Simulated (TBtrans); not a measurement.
# Conductance against thickness: layers of NaF(001) between Li(100) leads

Runs of layers of NaF(001) between Li(100) leads, by LDA in SIESTA and TBtrans, DZP basis; each point is a run of its own. The atoms stand where they were built, without relaxation. Both spins are treated alike. The vertical scale is logarithmic.

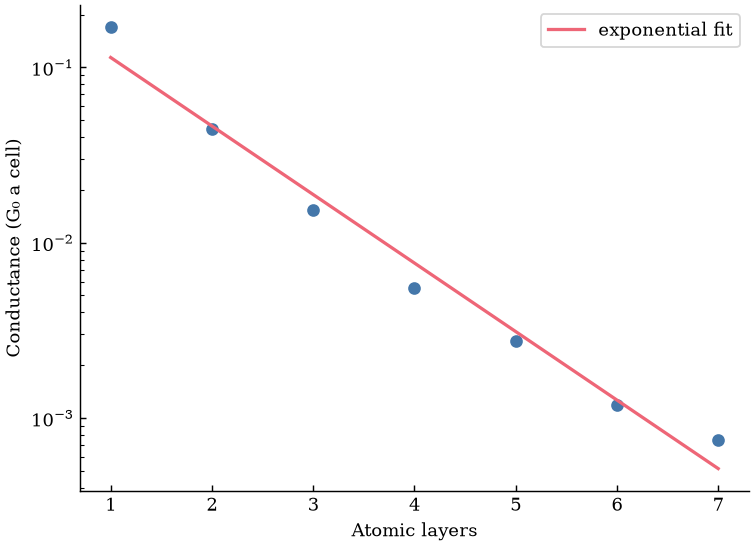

The conductance falls by a factor e for every 1.11 layers, which is a decay of β = 0.90 per layer.

| Atomic layers | Conductance (G₀ a cell) |
| --- | --- |
| 1 | 0.169 |
| 2 | 0.0443 |
| 3 | 0.0153 |
| 4 | 0.00548 |
| 5 | 0.00275 |
| 6 | 0.00119 |
| 7 | 0.000751 |

Unless a measurement is named, the values are calculated.

Measured cost of this study's runs, whether or not they are used above (TBtrans, transmission, LDA, k-mesh 8×8×2, basis DZP, transverse mesh 14×14), all on 4 MPI ranks of Intel Xeon Platinum 8581C at 2.30GHz (Emerald Rapids), shared host:

| formula | atoms | wall time |
| --- | --- | --- |
| NaLi13F | 15 | 3.6 s |
| NaLi6F | 16 | 3.7 s |
| Na3Li13F3 | 19 | 4.2 s |
| NaLi3F | 20 | 4.7 s |
| Na5Li13F5 | 23 | 5.4 s |
| NaLi2F | 24 | 5.9 s |
| Na7Li13F7 | 27 | 6.9 s |

Each time is that of one step. Some steps read the files of earlier runs, which need not all be listed here.
